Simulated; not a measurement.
## Preparing AlN (P6_3mc) as a host crystal

Aim: the runs on the perfect crystal AlN (P6_3mc) that a defect calculation needs first.

Calculated with an electronic-structure code; plane-wave PAW DFT, LDA; relaxation of the defect-free supercell from its symmetric sites, in the first sound run; inputs show where later runs differ.

### Step 1. Starting point

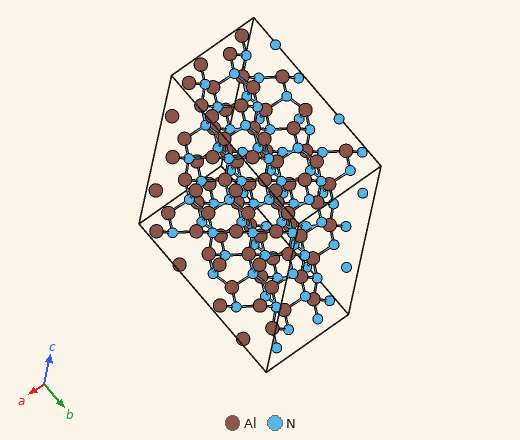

The starting structure, seen slightly off an axis (aluminium brown, nitrogen blue). Bonds to atoms that aren't drawn are left out. Some periodic images of atoms are drawn too.

The cell holds 128 atoms: 64 Al and 64 N. Cell: a = 14.568 Å, b = 14.568 Å, c = 11.658 Å, α = 125.1°, β = 125.1°, γ = 94.5°.

### Step 2. Defect free supercell relaxed from its symmetric sites

This cell, the one that will hold the defects, is built from the relaxed host. Its coarser k-points can move the atoms a little, so it is relaxed from the symmetric sites, as the reference for the test of stability.

The input, pristine.symmetric/input.yaml:

```yaml
crystal:
  lattice:
    - [-9.2663134226, 5.3499085489, 9.8865429035]
    - [9.2663134226, -5.3499085489, 9.8865429035]
    - [3.0887711409, 5.3499085489, -9.8865429035]
  atoms:
    - { symbol: Al, position: [0.2075852207, 0.040918554, 0.0] }
    - { symbol: Al, position: [0.2075852207, 0.290918554, 0.25] }
    - { symbol: Al, position: [0.4575852207, 0.040918554, 0.25] }
    - { symbol: Al, position: [0.4575852207, 0.290918554, 0.0] }
    - { symbol: Al, position: [0.165918554, 0.0825852207, 0.25] }
    - { symbol: Al, position: [0.165918554, 0.3325852207, 0.0] }
    - { symbol: Al, position: [0.415918554, 0.0825852207, 0.0] }
    - { symbol: Al, position: [0.415918554, 0.3325852207, 0.25] }
    - { symbol: "N", position: [0.0114147793, 0.178081446, 0.0] }
    - { symbol: "N", position: [0.0114147793, 0.4280814459, 0.25] }
    - { symbol: "N", position: [0.2614147793, 0.178081446, 0.25] }
    - { symbol: "N", position: [0.2614147793, 0.4280814459, 0.0] }
    - { symbol: "N", position: [0.053081446, 0.1364147793, 0.25] }
    - { symbol: "N", position: [0.053081446, 0.3864147793, 0.0] }
    - { symbol: "N", position: [0.3030814459, 0.1364147793, 0.0] }
    - { symbol: "N", position: [0.3030814459, 0.3864147793, 0.25] }
    - { symbol: Al, position: [0.2075852207, 0.040918554, 0.5] }
    - { symbol: Al, position: [0.2075852207, 0.290918554, 0.75] }
    - { symbol: Al, position: [0.4575852207, 0.040918554, 0.75] }
    - { symbol: Al, position: [0.4575852207, 0.290918554, 0.5] }
    - { symbol: Al, position: [0.165918554, 0.0825852207, 0.75] }
    - { symbol: Al, position: [0.165918554, 0.3325852207, 0.5] }
    - { symbol: Al, position: [0.415918554, 0.0825852207, 0.5] }
    - { symbol: Al, position: [0.415918554, 0.3325852207, 0.75] }
    - { symbol: "N", position: [0.0114147793, 0.178081446, 0.5] }
    - { symbol: "N", position: [0.0114147793, 0.4280814459, 0.75] }
    - { symbol: "N", position: [0.2614147793, 0.178081446, 0.75] }
    - { symbol: "N", position: [0.2614147793, 0.4280814459, 0.5] }
    - { symbol: "N", position: [0.053081446, 0.1364147793, 0.75] }
    - { symbol: "N", position: [0.053081446, 0.3864147793, 0.5] }
    - { symbol: "N", position: [0.3030814459, 0.1364147793, 0.5] }
    - { symbol: "N", position: [0.3030814459, 0.3864147793, 0.75] }
    - { symbol: Al, position: [0.2075852207, 0.540918554, 0.0] }
    - { symbol: Al, position: [0.2075852207, 0.790918554, 0.25] }
    - { symbol: Al, position: [0.4575852207, 0.540918554, 0.25] }
    - { symbol: Al, position: [0.4575852207, 0.790918554, 0.0] }
    - { symbol: Al, position: [0.165918554, 0.5825852207, 0.25] }
    - { symbol: Al, position: [0.165918554, 0.8325852207, 0.0] }
    - { symbol: Al, position: [0.415918554, 0.5825852207, 0.0] }
    - { symbol: Al, position: [0.415918554, 0.8325852207, 0.25] }
    - { symbol: "N", position: [0.0114147793, 0.678081446, 0.0] }
    - { symbol: "N", position: [0.0114147793, 0.928081446, 0.25] }
    - { symbol: "N", position: [0.2614147793, 0.678081446, 0.25] }
    - { symbol: "N", position: [0.2614147793, 0.928081446, 0.0] }
    - { symbol: "N", position: [0.053081446, 0.6364147793, 0.25] }
    - { symbol: "N", position: [0.053081446, 0.8864147793, 0.0] }
    - { symbol: "N", position: [0.3030814459, 0.6364147793, 0.0] }
    - { symbol: "N", position: [0.3030814459, 0.8864147793, 0.25] }
    - { symbol: Al, position: [0.2075852207, 0.540918554, 0.5] }
    - { symbol: Al, position: [0.2075852207, 0.790918554, 0.75] }
    - { symbol: Al, position: [0.4575852207, 0.540918554, 0.75] }
    - { symbol: Al, position: [0.4575852207, 0.790918554, 0.5] }
    - { symbol: Al, position: [0.165918554, 0.5825852207, 0.75] }
    - { symbol: Al, position: [0.165918554, 0.8325852207, 0.5] }
    - { symbol: Al, position: [0.415918554, 0.5825852207, 0.5] }
    - { symbol: Al, position: [0.415918554, 0.8325852207, 0.75] }
    - { symbol: "N", position: [0.0114147793, 0.678081446, 0.5] }
    - { symbol: "N", position: [0.0114147793, 0.928081446, 0.75] }
    - { symbol: "N", position: [0.2614147793, 0.678081446, 0.75] }
    - { symbol: "N", position: [0.2614147793, 0.928081446, 0.5] }
    - { symbol: "N", position: [0.053081446, 0.6364147793, 0.75] }
    - { symbol: "N", position: [0.053081446, 0.8864147793, 0.5] }
    - { symbol: "N", position: [0.3030814459, 0.6364147793, 0.5] }
    - { symbol: "N", position: [0.3030814459, 0.8864147793, 0.75] }
    - { symbol: Al, position: [0.7075852207, 0.040918554, 0.0] }
    - { symbol: Al, position: [0.7075852207, 0.290918554, 0.25] }
    - { symbol: Al, position: [0.9575852207, 0.040918554, 0.25] }
    - { symbol: Al, position: [0.9575852207, 0.290918554, 0.0] }
    - { symbol: Al, position: [0.665918554, 0.0825852207, 0.25] }
    - { symbol: Al, position: [0.665918554, 0.3325852207, 0.0] }
    - { symbol: Al, position: [0.915918554, 0.0825852207, 0.0] }
    - { symbol: Al, position: [0.915918554, 0.3325852207, 0.25] }
    - { symbol: "N", position: [0.5114147793, 0.178081446, 0.0] }
    - { symbol: "N", position: [0.5114147793, 0.4280814459, 0.25] }
    - { symbol: "N", position: [0.7614147793, 0.178081446, 0.25] }
    - { symbol: "N", position: [0.7614147793, 0.4280814459, 0.0] }
    - { symbol: "N", position: [0.553081446, 0.1364147793, 0.25] }
    - { symbol: "N", position: [0.553081446, 0.3864147793, 0.0] }
    - { symbol: "N", position: [0.803081446, 0.1364147793, 0.0] }
    - { symbol: "N", position: [0.803081446, 0.3864147793, 0.25] }
    - { symbol: Al, position: [0.7075852207, 0.040918554, 0.5] }
    - { symbol: Al, position: [0.7075852207, 0.290918554, 0.75] }
    - { symbol: Al, position: [0.9575852207, 0.040918554, 0.75] }
    - { symbol: Al, position: [0.9575852207, 0.290918554, 0.5] }
    - { symbol: Al, position: [0.665918554, 0.0825852207, 0.75] }
    - { symbol: Al, position: [0.665918554, 0.3325852207, 0.5] }
    - { symbol: Al, position: [0.915918554, 0.0825852207, 0.5] }
    - { symbol: Al, position: [0.915918554, 0.3325852207, 0.75] }
    - { symbol: "N", position: [0.5114147793, 0.178081446, 0.5] }
    - { symbol: "N", position: [0.5114147793, 0.4280814459, 0.75] }
    - { symbol: "N", position: [0.7614147793, 0.178081446, 0.75] }
    - { symbol: "N", position: [0.7614147793, 0.4280814459, 0.5] }
    - { symbol: "N", position: [0.553081446, 0.1364147793, 0.75] }
    - { symbol: "N", position: [0.553081446, 0.3864147793, 0.5] }
    - { symbol: "N", position: [0.803081446, 0.1364147793, 0.5] }
    - { symbol: "N", position: [0.803081446, 0.3864147793, 0.75] }
    - { symbol: Al, position: [0.7075852207, 0.540918554, 0.0] }
    - { symbol: Al, position: [0.7075852207, 0.790918554, 0.25] }
    - { symbol: Al, position: [0.9575852207, 0.540918554, 0.25] }
    - { symbol: Al, position: [0.9575852207, 0.790918554, 0.0] }
    - { symbol: Al, position: [0.665918554, 0.5825852207, 0.25] }
    - { symbol: Al, position: [0.665918554, 0.8325852207, 0.0] }
    - { symbol: Al, position: [0.915918554, 0.5825852207, 0.0] }
    - { symbol: Al, position: [0.915918554, 0.8325852207, 0.25] }
    - { symbol: "N", position: [0.5114147793, 0.678081446, 0.0] }
    - { symbol: "N", position: [0.5114147793, 0.928081446, 0.25] }
    - { symbol: "N", position: [0.7614147793, 0.678081446, 0.25] }
    - { symbol: "N", position: [0.7614147793, 0.928081446, 0.0] }
    - { symbol: "N", position: [0.553081446, 0.6364147793, 0.25] }
    - { symbol: "N", position: [0.553081446, 0.8864147793, 0.0] }
    - { symbol: "N", position: [0.803081446, 0.6364147793, 0.0] }
    - { symbol: "N", position: [0.803081446, 0.8864147793, 0.25] }
    - { symbol: Al, position: [0.7075852207, 0.540918554, 0.5] }
    - { symbol: Al, position: [0.7075852207, 0.790918554, 0.75] }
    - { symbol: Al, position: [0.9575852207, 0.540918554, 0.75] }
    - { symbol: Al, position: [0.9575852207, 0.790918554, 0.5] }
    - { symbol: Al, position: [0.665918554, 0.5825852207, 0.75] }
    - { symbol: Al, position: [0.665918554, 0.8325852207, 0.5] }
    - { symbol: Al, position: [0.915918554, 0.5825852207, 0.5] }
    - { symbol: Al, position: [0.915918554, 0.8325852207, 0.75] }
    - { symbol: "N", position: [0.5114147793, 0.678081446, 0.5] }
    - { symbol: "N", position: [0.5114147793, 0.928081446, 0.75] }
    - { symbol: "N", position: [0.7614147793, 0.678081446, 0.75] }
    - { symbol: "N", position: [0.7614147793, 0.928081446, 0.5] }
    - { symbol: "N", position: [0.553081446, 0.6364147793, 0.75] }
    - { symbol: "N", position: [0.553081446, 0.8864147793, 0.5] }
    - { symbol: "N", position: [0.803081446, 0.6364147793, 0.5] }
    - { symbol: "N", position: [0.803081446, 0.8864147793, 0.75] }
basis:
  ecutwfc: 420
  xc_grid: 2
hamiltonian:
  xc: lda
kpoints:
  mp_grid: { grid: [1, 1, 1] }
scf:
  occupations: { method: fermi_dirac, width: 0.01 }
  max_iter: 80
output:
  forces: true
relax:
  f_tol: 0.01
  max_steps: 60
  escape_saddle: false
checkpoint:
  write: "../pristine.symmetric.run"
  compress: false
  write_wavefunctions: false
  write_every: 100000
```

Launch:

```console
$ dft run input.yaml --threads 4 --pin off --max-ram 7536MiB --backend cpu --events-out ev --progress --plain --runs-dir out
```

Numbers of over 12 decimals in the logs are rounded to 6 here.

The program printed:

```text
[... repeated set-up lines and file paths are left out, and long positions are rounded to six places ...]
Engine: dft, x86_64-unknown-linux-gnu
Pseudopotentials: kind: paw
Pseudopotential: Al, paw, valence charge 3, recommended cutoff 420 eV (normal), Al.paw
Pseudopotential: N, paw, valence charge 5, recommended cutoff 420 eV (normal), N.paw
Functional definition: SPW92
  exchange = slater_x
  correlation = pw_c
Crystal: 128 atoms, lattice volume = 1306.973 Å³
Basis set: ecut = 420 eV, 25531 PW (Γ), exchange–correlation on 200×200×160 points (8 copies of the dense FFT grid, shifted against one another)
Bands: 384, of which v1, the nominal top of the filled ones, is band 256 counted from 1 (255 counted from 0)
Symmetry: 128 space group operations
Space group: P63mc (ITA 186), of the structure as read, at distance tolerance 1.1e-4 Å
k-points: 1
Non-local potential: Al, projectors of the file, l = 0: 2, l = 1: 2, l = 2: 1
Non-local potential: N, projectors of the file, l = 0: 2, l = 1: 2, l = 2: 1
PAW form: soft (Blöchl's): semilocal exchange-correlation on the pseudo side does not see the compensation charge
PAW frozen core: Al, regenerated for the run's functional, and the local potential with it (the file was generated under x = pbe(κ = 0.804, μ = 0.219515), c = pbe(β = 0.066725))
PAW frozen core: N, regenerated for the run's functional, and the local potential with it (the file was generated under x = pbe(κ = 0.804, μ = 0.219515), c = pbe(β = 0.066725))
PAW one-centre angular grid: Al, 110 points (default); XC on 64 Gauss nodes
PAW one-centre angular grid: N, 110 points (default); XC on 64 Gauss nodes
Initial density: superposition of atomic densities (neutral atoms: chi_scale 0, normalization atom), corrected by the library's trained network
Initial wavefunctions: pseudopotential atomic-orbital guess
Functional: x = slater, c = lda
SCF iter   1: F=—  HF=-56950.179618 eV  |F-HF|=—  |Δ(HF+E_count)|=         —  Δρ=8.55e-3  dr2=1.07e0  ethr=1.77e-3  ⟨swp⟩=7.0  Hψ=1759  notcnv=0  defer=33
preconditioner: auto → Resta (q_TF=auto, 2.334 Å⁻¹)  ε∞=4.2  [insulator: Δε(μ)=4.339 eV  Ē_g=13.068 eV  σ=0.010 eV  W_gap=1.00  n_scr=288 (ndim 8)  ℏωp=23.2 eV  f_vac=0.000  D(μ)=0.00/eV (n_scr^D=0)  ε∞_Penn≈4.2]
SCF iter   2: F=—  HF=-56949.846521 eV  |F-HF|=—  |Δ(HF+E_count)|=   3.33e-1  Δρ=2.98e-3  dr2=6.03e-2  ethr=2.10e-4  ⟨swp⟩=3.0  Hψ=607  notcnv=0  defer=121
SCF iter   3: F=—  HF=-56949.825477 eV  |F-HF|=—  |Δ(HF+E_count)|=   2.10e-2  Δρ=1.29e-3  dr2=1.27e-2  ethr=1.18e-5  ⟨swp⟩=2.0  Hψ=264  notcnv=0  defer=121
SCF iter   4: F=—  HF=-56949.820128 eV  |F-HF|=—  |Δ(HF+E_count)|=   5.35e-3  Δρ=1.14e-4  dr2=9.25e-5  ethr=2.47e-6  ⟨swp⟩=2.0  Hψ=518  notcnv=0  defer=121
SCF iter   5: F=—  HF=-56949.821096 eV  |F-HF|=—  |Δ(HF+E_count)|=   9.69e-4  Δρ=2.13e-5  dr2=3.24e-6  ethr=1.81e-8  ⟨swp⟩=3.0  Hψ=649  notcnv=0  defer=121
SCF iter   6: F=-56949.821095 eV  HF=-56949.821095 eV  |F-HF|=1.53e-10  |Δ(HF+E_count)|=   9.72e-7  Δρ=1.47e-6  dr2=1.35e-8  ethr=4.88e-10  ⟨swp⟩=3.0  Hψ=900  notcnv=0
SCF 1 converged in 6 iterations: F = -56949.821095 eV  dr2 = 1.35e-8
[...]
relax step   1: F+E_penalty+E_count = -56949.82109545 eV  Δ(F+E_penalty+E_count) = +0.000e0 eV  max|allowed force component| = 1.516e-2 eV/Å  Δτ_max = 0.0000 Å  (6 SCF iters, dr2 threshold 2.50e-6 eV, accepted)
[...]
SCF 2 converged in 5 iterations: F = -56949.821970 eV  dr2 = 3.05e-9
relax step   2: F+E_penalty+E_count = -56949.82196953 eV  Δ(F+E_penalty+E_count) = -8.741e-4 eV  max|allowed force component| = 8.995e-3 eV/Å  Δτ_max = 0.0012 Å  (5 SCF iters, accepted)
SCF converged after 5 iterations
Free energy (F): -56949.821970 eV
Harris-Foulkes:  -56949.821970 eV  (|F-HF|=8.15e-10)
Internal energy: -56949.821970 eV  (E = F + TS)
E sigma→0 (E₀):  -56949.821970 eV
Fermi energy:    9.320032 eV
--- Per-component energies (eV) ---
  E_band       = 949.218769
  E_kinetic    = 10230.953908
  E_local      = -14255.366785  (includes V_loc(G=0)·N_el)
  E_nonlocal   = 3686.476968
  E_hartree    = 4889.250823
  E_xc         = -6453.658983
  E_vxc        = -6905.148447  (∫ρ·V_xc dr)
  E_paw        = -35975.555079  (= ΣΔE_a)
  E_vpaw       = -1586.209488  (= ΣTr[D̂ρ^β])
  E_aug_tail   = 0.005836  (compensation charges beyond the density's cutoff)
  E_ewald      = -19080.617334
  E_core_change = 8.688676  (= ΣΔE_core)
  E_smearing   = -0.000000  (= −TS)
  E_closure    = 0.000000  (closes the sum)
  Σ components = -56949.821970   (vs F -56949.821970, Δ=0.00e0)
--- Forces (eV/Å), atoms counted from 1 ---
  atom   1  Al    -0.00453842     0.00262026    -0.00899526
  atom   2  Al    -0.00453842     0.00262026    -0.00899526
  atom   3  Al    -0.00453842     0.00262026    -0.00899526
  atom   4  Al    -0.00453842     0.00262026    -0.00899526
  atom   5  Al     0.00453842    -0.00262026    -0.00899526
  atom   6  Al     0.00453842    -0.00262026    -0.00899526
  atom   7  Al     0.00453842    -0.00262026    -0.00899526
  atom   8  Al     0.00453842    -0.00262026    -0.00899526
  atom   9  N      0.00812734    -0.00469232     0.00899540
  atom  10  N      0.00812734    -0.00469232     0.00899540
  atom  11  N      0.00812734    -0.00469232     0.00899540
  atom  12  N      0.00812734    -0.00469232     0.00899540
  atom  13  N     -0.00812734     0.00469232     0.00899540
  atom  14  N     -0.00812734     0.00469232     0.00899540
[...]
atom 124  N      0.00812734    -0.00469232     0.00899540
  atom 125  N     -0.00812734     0.00469232     0.00899540
  atom 126  N     -0.00812734     0.00469232     0.00899540
  atom 127  N     -0.00812734     0.00469232     0.00899540
  atom 128  N     -0.00812734     0.00469232     0.00899540
  max |Σ_I F_I| component: 8.99e-6 eV/Å
--- Relaxed structure (2 steps of the walk, 2 accepted, 0 SCFs on fresh bases) ---
  F+E_penalty+E_count = -56949.82196953 eV   max|allowed force component| = 8.995e-3 eV/Å
  atoms:
    - { symbol: Al, position: [0.207536, 0.040956, 4.163336342344337e-17] }
    - { symbol: Al, position: [0.207536, 0.290956, 0.25] }
    - { symbol: Al, position: [0.457536, 0.040956, 0.250000] }
    - { symbol: Al, position: [0.457536, 0.290956, 4.163336342344337e-17] }
    - { symbol: Al, position: [0.165956, 0.082536, 0.250000] }
    - { symbol: Al, position: [0.165956, 0.332536, 0.0] }
    - { symbol: Al, position: [0.415956, 0.082536, 5.551115123125783e-17] }
    - { symbol: Al, position: [0.415956, 0.332536, 0.250000] }
    - { symbol: N, position: [0.011367, 0.178141, -5.551115123125783e-17] }
    - { symbol: N, position: [0.011367, 0.428141, 0.250000] }
    - { symbol: N, position: [0.261367, 0.178141, 0.25] }
    - { symbol: N, position: [0.261367, 0.428141, -2.7755575615628914e-17] }
    - { symbol: N, position: [0.053141, 0.136367, 0.25] }
    - { symbol: N, position: [0.053141, 0.386367, 0.0] }
    - { symbol: N, position: [0.303141, 0.136367, 2.7755575615628914e-17] }
    - { symbol: N, position: [0.303141, 0.386367, 0.25] }
    - { symbol: Al, position: [0.207536, 0.040956, 0.500000] }
    - { symbol: Al, position: [0.207536, 0.290956, 0.75] }
    - { symbol: Al, position: [0.457536, 0.040956, 0.750000] }
    - { symbol: Al, position: [0.457536, 0.290956, 0.500000] }
    - { symbol: Al, position: [0.165956, 0.082536, 0.750000] }
    - { symbol: Al, position: [0.165956, 0.332536, 0.5] }
[...]
- { symbol: N, position: [0.011367, 0.178141, 0.500000] }
    - { symbol: N, position: [0.011367, 0.428141, 0.75] }
    - { symbol: N, position: [0.261367, 0.178141, 0.75] }
    - { symbol: N, position: [0.261367, 0.428141, 0.500000] }
    - { symbol: N, position: [0.053141, 0.136367, 0.75] }
    - { symbol: N, position: [0.053141, 0.386367, 0.5] }
[...]
- { symbol: Al, position: [0.957536, 0.790956, 0.500000] }
    - { symbol: Al, position: [0.665956, 0.582536, 0.75] }
    - { symbol: Al, position: [0.665956, 0.832536, 0.5] }
    - { symbol: Al, position: [0.915956, 0.582536, 0.5] }
    - { symbol: Al, position: [0.915956, 0.832536, 0.750000] }
[...]
- { symbol: N, position: [0.761367, 0.928141, 0.500000] }
    - { symbol: N, position: [0.553141, 0.636367, 0.75] }
    - { symbol: N, position: [0.553141, 0.886367, 0.500000] }
    - { symbol: N, position: [0.803141, 0.636367, 0.500000] }
    - { symbol: N, position: [0.803141, 0.886367, 0.750000] }
```

Wall time 5.7 s (4 threads of AMD EPYC 9R45, shared host); peak memory 1.7 GiB.

No atom moved by 0.005 Å in the relaxation.

(Part 1 of 2 ends here.)

[Logs are printed without paths, hosts, clocks, repeated set-up lines and the standing remarks that a program may print on its own settings, such as how far it seeks lower states.]

[Hosts, paths, dates, database ids (printed as entryN), source tags and the programs' standing remarks are cut or masked in the printed files.]

[Runs of the host that timed out are not shown.]

[For some hosts the program warned that the k-mesh of the response run may be too coarse for force constants and the static dielectric constant; such warnings are not always shown.]
